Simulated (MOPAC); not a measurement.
# ZnHSBr (SMILES [SH][Zn][Br]): PM7

What is the adiabatic ionisation energy of ZnHSBr at PM7? 

The calculation is run with MOPAC 23.2.5.

2 further runs of the same task are left out: 2 set aside as unsound or not needed.

**1. The structure to begin with**

ZnHSBr has 4 atoms, charge 0, and is taken as a singlet. As SMILES, `[SH][Zn][Br]`. All atoms were displaced at random from a relaxed shape. The run starts from this shape.

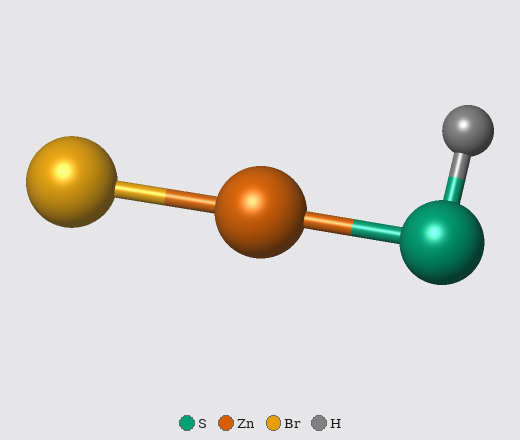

Viewed from a chosen angle; sulfur teal, zinc orange, bromine amber, hydrogen grey.

**2. A geometry optimisation at PM7**

run.mop reads:

```
PRECISE EF GNORM=0.02 CYCLES=300 GRADIENTS DISP PM7 AUX(PRECISION=6) T=10M THREADS=1
BrHSZn optimise
[SH][Zn][Br]
S     -0.784204 +1     1.138200 +1    -0.893849 +1
Zn     0.003121 +1    -0.632225 +1     0.049056 +1
Br     0.836916 +1    -2.486821 +1     0.990112 +1
H     -0.013904 +1     1.950102 +1    -0.153169 +1
```

Launch:

```console
$ mopac run.mop
```

run.out:

```text
MOPAC v23.2.5
PM7 CALCULATION RESULTS
[...]
 *  GNORM      - EXIT WHEN GRADIENT NORM DROPS BELOW 0.020
[...]
           Empirical Formula: H S Zn Br  =     4 atoms
      MOLECULAR POINT GROUP   :   Cs
[...]
 CYCLE:     1 TIME:   0.008 TIME LEFT: 10.00M  GRAD.:    19.666 HEAT: -20.80018
[...]
 CYCLE:    18 TIME:   0.008 TIME LEFT: 10.00M  GRAD.:     0.007 HEAT: -21.73594
[...]
     SCF FIELD WAS ACHIEVED
[...]
                              SUM =        -21.73594 KCAL/MOL = FINAL HEAT OF FORMATION
          TOTAL ENERGY            =       -442.09409 EV
          ELECTRONIC ENERGY       =       -789.99216 EV
          CORE-CORE REPULSION     =        347.89806 EV
          COSMO AREA              =        113.04 SQUARE ANGSTROMS
          COSMO VOLUME            =         92.06 CUBIC ANGSTROMS
          GRADIENT NORM           =          0.00676          =       0.00338 PER ATOM
          IONIZATION POTENTIAL    =          9.334684 EV
          HOMO LUMO ENERGIES (EV) =         -9.335 -0.869
          NO. OF FILLED LEVELS    =          8
          MOLECULAR WEIGHT        =        178.3519         POINT GROUP:  Cs
[...]
                             CARTESIAN COORDINATES
   1    S       -0.764062498     1.101441930    -0.859741886
   2   Zn        0.013588177    -0.638459195     0.042398431
   3   Br        0.821730994    -2.469887166     0.981397990
   4    H       -0.076599243     2.056849550    -0.214322288
           Empirical Formula: H S Zn Br  =     4 atoms
      MOLECULAR POINT GROUP   :   Cs
[...]
              NET ATOMIC CHARGES AND DIPOLE CONTRIBUTIONS
  ATOM NO.   TYPE          CHARGE      No. of ELECS.   s-Pop       p-Pop       d-Pop
    1          S          -0.547070        6.5471     1.86674     4.56903     0.11130
    2         Zn           0.747557        1.2524     0.90776     0.34469
    3         Br          -0.380175        7.3802     1.91987     5.45935     0.00095
    4          H           0.179688        0.8203     0.82031
 DIPOLE           X         Y         Z       TOTAL
 POINT-CHG.     0.490     1.099     0.434     1.279
 HYBRID         0.011     0.236    -0.004     0.236
 SUM            0.500     1.335     0.431     1.489
[...]
 * JOB ENDED NORMALLY *
[...]
```

It took 0.1 s on 1 thread of Arm Neoverse N1, shared host.

The path in brief:

```tsv
step	energy from the first frame kept (eV)	largest force (eV/Å)
0	0.0000	0.7200
1	-0.0222	0.4280
2	-0.0338	0.1391
3	-0.0352	0.1305
4	-0.0373	0.1139
5	-0.0386	0.0381
6	-0.0388	0.0361
7	-0.0393	0.0774
8	-0.0397	0.0900
9	-0.0401	0.0426
10	-0.0402	0.0327
11	-0.0403	0.0210
12	-0.0403	0.0199
13	-0.0404	0.0287
14	-0.0405	0.0329
15	-0.0406	0.0113
16	-0.0406	0.0062
17	-0.0406	0.0002
```

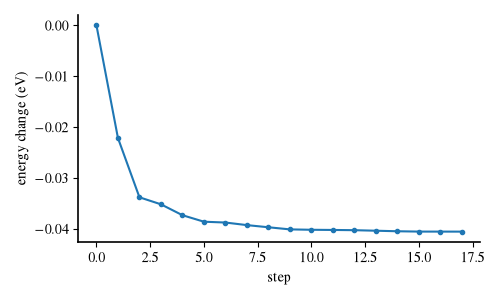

Energy along the run.

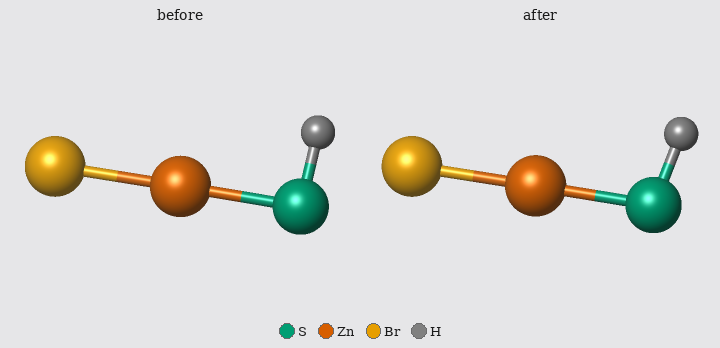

Before and after, at one scale.

After the run. Bond lengths: S1–Zn2 2.109 Å, Zn2–Br3 2.211 Å, S1–H4 1.342 Å. Angles: S1–Zn2–Br3 179.7°, Zn2–S1–H4 101.1°.

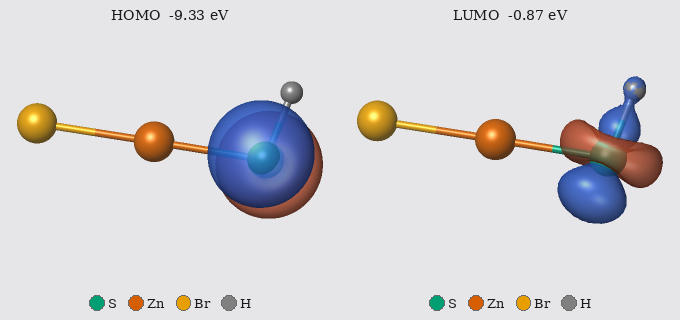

Frontier orbitals of this run, surfaces at ±0.2 Å^-3/2.

**3. The doublet cation: a structure relaxation at PM7**

brhszn.mop reads:

```
PM7 DISP DOUBLET GNORM=0.05 UHF CHARGE=1 CYCLES=300 AUX(PRECISION=6) T=10M THREADS=1
BrHSZn, PM7

S -0.764062 1 1.101442 1 -0.859742 1
Zn 0.013588 1 -0.638459 1 0.042398 1
Br 0.821731 1 -2.469887 1 0.981398 1
H -0.076599 1 2.056850 1 -0.214322 1
```

Launch:

```console
$ mopac brhszn.mop
```

brhszn.out:

```text
MOPAC v23.2.5
PM7 CALCULATION RESULTS
[...]
 *  GNORM      - EXIT WHEN GRADIENT NORM DROPS BELOW 0.050
[...]
           Empirical Formula: H S Zn Br  =     4 atoms
      MOLECULAR POINT GROUP   :   Cs
[...]
 CYCLE:     1 TIME:   0.008 TIME LEFT: 10.00M  GRAD.:    38.845 HEAT:  187.8850
[...]
 CYCLE:    30 TIME:   0.008 TIME LEFT: 10.00M  GRAD.:     0.034 HEAT:  186.5488
[...]
     SCF FIELD WAS ACHIEVED
[...]
                              SUM =        186.54874 KCAL/MOL = FINAL HEAT OF FORMATION
          TOTAL ENERGY            =       -433.06186 EV
          ELECTRONIC ENERGY       =       -777.95030 EV
          CORE-CORE REPULSION     =        344.88843 EV
          COSMO AREA              =        113.29 SQUARE ANGSTROMS
          COSMO VOLUME            =         92.33 CUBIC ANGSTROMS
          GRADIENT NORM           =          0.03411          =       0.01705 PER ATOM
          IONIZATION POTENTIAL    =         13.804855 EV
          ALPHA SOMO LUMO (EV)    =        -13.807 -7.627
          BETA  SOMO LUMO (EV)    =        -13.805 -8.698
          NO. OF ALPHA ELECTRONS  =          8
          NO. OF BETA  ELECTRONS  =          7
          MOLECULAR WEIGHT        =        178.3519         POINT GROUP:  Cs
[...]
                             CARTESIAN COORDINATES
   1    S       -0.774748158     1.145081516    -0.876307718
   2   Zn        0.031293099    -0.673767280     0.064526364
   3   Br        0.819941175    -2.477913979     0.979650319
   4    H       -0.142991225     2.166571471    -0.283554351
           Empirical Formula: H S Zn Br  =     4 atoms
      MOLECULAR POINT GROUP   :   Cs
[...]
              NET ATOMIC CHARGES AND DIPOLE CONTRIBUTIONS
  ATOM NO.   TYPE          CHARGE      No. of ELECS.   s-Pop       p-Pop       d-Pop
    1          S           0.321615        5.6784     1.84622     3.69123     0.14094
    2         Zn           0.756329        1.2437     0.90990     0.33377
    3         Br          -0.234375        7.2344     1.90880     5.32436     0.00122
    4          H           0.156430        0.8436     0.84357
 DIPOLE           X         Y         Z       TOTAL
 POINT-CHG.    -3.260     9.210    -3.893    10.517
 HYBRID        -0.171     0.880    -0.222     0.924
 SUM           -3.431    10.090    -4.115    11.424
[...]
                    (S**2)  =    0.783187
[...]
 * JOB ENDED NORMALLY *
[...]
```

Wall time 0.16 s (1 thread of Arm Neoverse N1, shared host).

Step by step:

```tsv
step	energy from the first frame kept (eV)	largest force (eV/Å)
0	0.0000	1.3996
2	-0.0461	0.2057
4	-0.0547	0.1529
6	-0.0565	0.0946
8	-0.0569	0.0227
10	-0.0571	0.0396
12	-0.0575	0.0252
14	-0.0576	0.0340
16	-0.0577	0.0127
18	-0.0578	0.0138
20	-0.0579	0.0062
22	-0.0579	0.0042
24	-0.0579	0.0020
26	-0.0579	0.0023
28	-0.0579	0.0018
29	-0.0579	0.0011
```

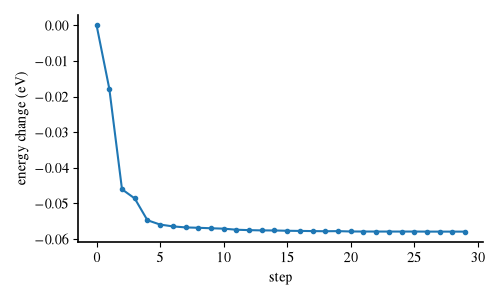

Energy along the run.

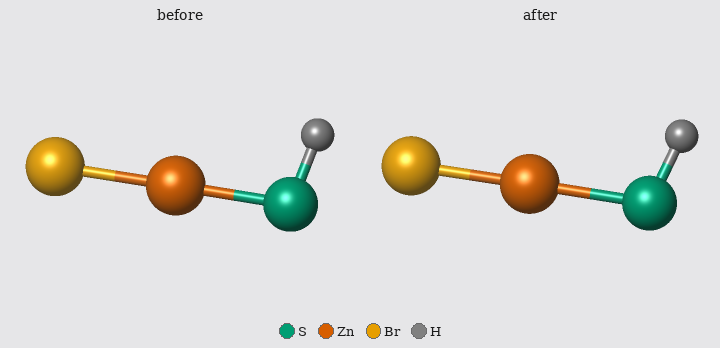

Before and after, at one scale.

After the run. Bond lengths: S1–Zn2 2.201 Å, Zn2–Br3 2.171 Å, S1–H4 1.339 Å. Angles: S1–Zn2–Br3 179.5°, Zn2–S1–H4 105.6°.

**4. What came out**

Level: PM7.

| quantity | value |
| --- | --- |
| run 1, PM7: total energy at the end | -16.24666 Eh |
| run 1, PM7: dipole moment | 1.49 D |
| run 1, PM7: HOMO energy | -9.34 eV |
| run 1, PM7: LUMO energy | -0.87 eV |
| run 1, PM7: HOMO–LUMO gap | 8.47 eV |
| run 1, PM7: dispersion energy | -1.30 kJ/mol |
| run 1, PM7: heat of formation | -21.7 kcal/mol |
| doublet cation: total energy at the end | -15.91473 Eh |
| doublet cation: HOMO energy (over α and β) | -13.80 eV |
| doublet cation: LUMO energy (over α and β) | -8.70 eV |
| doublet cation: dispersion energy | -1.31 kJ/mol |
| doublet cation: heat of formation | 186.5 kcal/mol |
| doublet cation: ⟨S²⟩ | 0.783 |
| adiabatic ionisation energy (to the doublet cation, no zero-point term) | 9.032 eV |

What this shows: The adiabatic ionisation energy (to the doublet cation, no zero-point term) is 9.03 eV (871 kJ/mol). The optimisation (run 1, PM7) took 17 steps and changed the energy by -0.041 eV. The optimisation (doublet cation) took 29 steps and changed the energy by -0.058 eV.
